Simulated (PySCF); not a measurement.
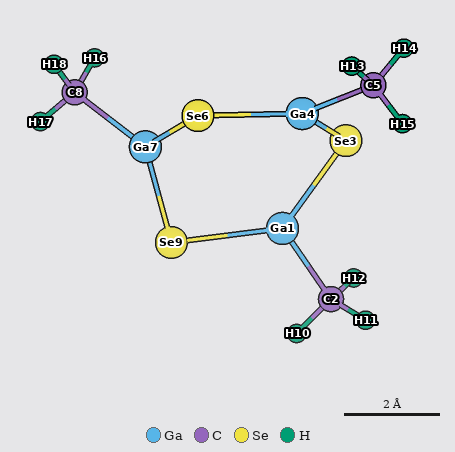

Starting structure of C$_{3}$H$_{9}$Ga$_{3}$Se$_{3}$. Style: ball-and-stick. Shown from a free direction.

The start comes from GFN2-xTB. Its atoms were then displaced at random by about 0.03 Å.

These are results of PySCF 2.14.0, density-fitted response routines, PBE0-D3(BJ)/def2-SVP geometry optimisation, gas phase, not measurements.

```xyz
18

Ga    0.6415   -0.6044   -1.9421
C     0.6079   -1.0921   -3.9239
Se   -0.9936   -1.7455   -0.5564
Ga   -1.7724   -0.0917    0.9492
C    -3.8622   -0.3131    1.3642
Se   -0.6645    1.7048    1.9624
Ga    1.5991    1.2789    1.1344
C     3.1529    1.0679    2.4487
Se    2.0261    1.2432   -1.1719
H     1.4199   -0.5545   -4.4041
H    -0.3547   -0.8539   -4.3727
H     0.8100   -2.1529   -3.9771
H    -4.2055    0.4000    2.1942
H    -4.1224   -1.3192    1.6938
H    -4.4742   -0.0696    0.5246
H     3.2463    0.0358    2.7254
H     4.0379    1.4731    2.0259
H     2.8514    1.6101    3.4032
```

> What does the optimiser find from here?

The atom that moves furthest after the best rigid fit is Se3 (1.55 Å). Largest moves by element: Se 1.55 Å, H 0.92 Å, Ga 0.54 Å, C 0.40 Å. Among the contacts that change: Ga4–C5 2.142 → 1.963 Å, Se6–Ga7 2.448 → 2.328 Å, Ga1–Se3 2.428 → 2.330 Å, Ga7–C8 2.046 → 1.963 Å. Bond angles that change, for instance: Ga4–Se6–Ga7 99.1° → 110.1°, Se6–Ga7–Se9 120.2° → 130.0°, Ga1–Se9–Ga7 102.7° → 109.7°. After 26 geometry steps the energy has fallen by 0.777 eV.

Final geometry:

```xyz
18

Ga    0.4158   -0.5919   -2.0701
C     0.7653   -1.1506   -3.9197
Se   -1.8168   -0.7645   -1.4246
Ga   -2.0335   -0.1736    0.8190
C    -3.8577   -0.3101    1.5321
Se   -0.4260    0.5733    2.3318
Ga    1.6400    0.7614    1.2745
C     3.0826    1.4597    2.4080
Se    2.2666    0.1972   -0.8969
H     1.8395   -1.2957   -4.1006
H     0.3962   -0.3683   -4.6020
H     0.2242   -2.0808   -4.1470
H    -3.8576   -0.2832    2.6308
H    -4.3355   -1.2390    1.1874
H    -4.4547    0.5371    1.1592
H     3.5918    0.6171    2.9022
H     3.8246    2.0054    1.8073
H     2.6790    2.1234    3.1861
```

The end point in the same view:

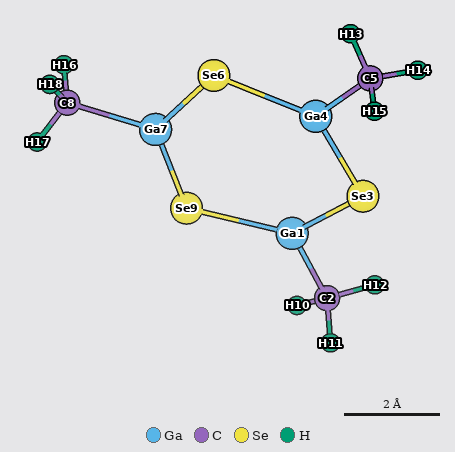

Run time: the PBE0-D3(BJ)/def2-SVP geometry optimisation behind this (18 atoms in its input) took 16 min of wall time on 2 threads of AMD EPYC 9R45, with a peak memory of 3.6 GiB. The host was shared with other jobs, which can slow a run.
